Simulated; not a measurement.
**C₃H₁₁InO···H₂O: density, localisation and related maps**

```xyz
19

In   -0.6320   -0.3468   -0.4671
C     1.4723   -0.5907   -1.0334
C    -1.8086    1.0925   -1.5746
C    -1.5455   -1.9667    0.6559
H     0.7682    1.1290    1.5758
O    -0.1970    0.9676    1.4871
H     2.6395    0.6733    0.6189
O     2.4943    1.1961    1.4181
H     1.5532   -1.2320   -1.9150
H     1.9311    0.3660   -1.3053
H     2.0522   -1.0788   -0.2426
H    -1.2302    1.9984   -1.7668
H    -2.1173    0.6793   -2.5380
H    -2.7085    1.3667   -1.0210
H    -2.4217   -1.6202    1.2093
H    -0.8377   -2.4088    1.3613
H    -1.8776   -2.7604   -0.0180
H    -0.4756    0.5020    2.2799
H     2.9412    2.0338    1.2754
```

The reactant side of a reaction path; geometry: PBE0-D4/def2-TZVP; core potentials replace the inner electrons of In.

Method: RKS PBE0-D4/def2-TZVPP.

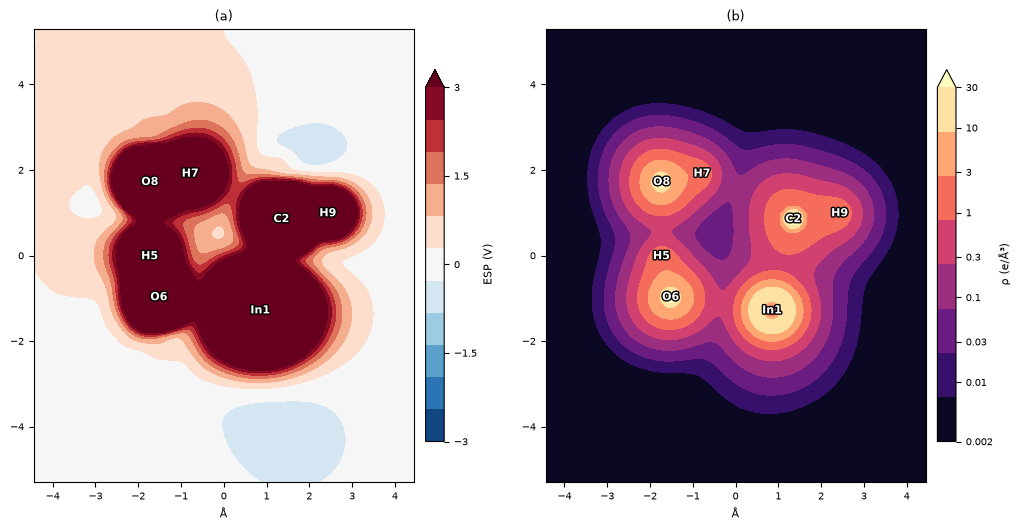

Figure 1. (a) electrostatic potential; (b) electron density on the plane of atoms C2, In1 and O6.

### Read the bonding off the picture.

- The plane passes through In, C, H and O nuclei.
- O8···H5 (1.73 Å): the density falls to about 0.29 e/Å³ on the way; by its geometry a hydrogen bond between the two molecules, with no shared pair.
- C–In (2.19 Å): ρ is about 0.62 e/Å³ halfway.
- In–O (2.39 Å): the density is about 0.29 e/Å³ at the midpoint.
- O–H (0.98 Å): the density is about 3.8 e/Å³ at the midpoint.
- C–H (1.09 Å): ρ at the midpoint is about 1.9 e/Å³.
- Outside the dense part of the complex the potential is most negative (−0.5 V) near C2.

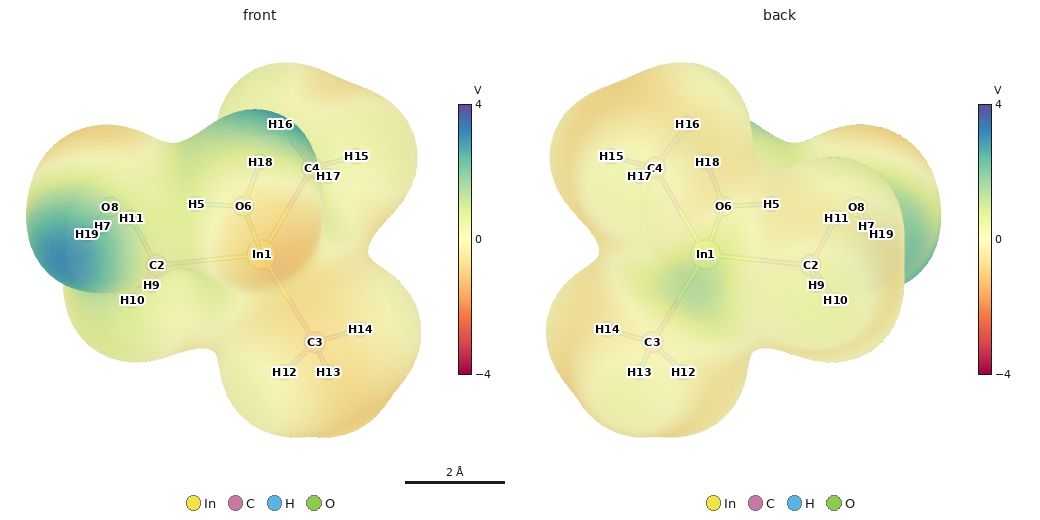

Figure 2. The molecular electrostatic potential painted on the density surface at 0.002 e/bohr³, seen from the front and from behind; the colour scale runs from red (negative) to blue (positive).

### Describe the electrostatic potential map.

The most negative region (about −1.1 V, or −25 kcal/mol for a unit charge) lies over O6, the most positive (about +3.0 V, or +69 kcal/mol for a unit charge) over H19. O6 is a likely acceptor of a hydrogen bond.

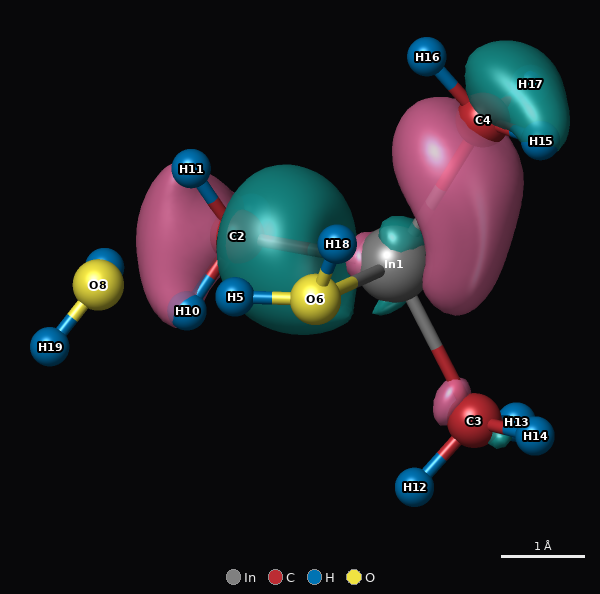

Figure 3. The HOMO−1 at ±0.15 Å⁻³ᐟ² (teal and pink are the two phases), seen at a tilt.

### Where does this orbital lie, and at what energy?

By Hirshfeld shares it lies mainly on C2 (about 35 %), In1 (about 25 %) and C4 (about 20 %). Its energy is −6.65 eV.

The PBE0-D4/def2-TZVPP run behind this (19 atoms in its input) needed 2.5 s of wall time on one NVIDIA H100 GPU, with 4 threads of AMD EPYC 7R13. Launch command: `dft run in.yaml --threads 4 --pin off --events-out ev --progress --plain --max-ram 66560MiB --backend cuda --devices 0, --max-vram 37GiB`. The host and GPU were shared, and the program was a development build.
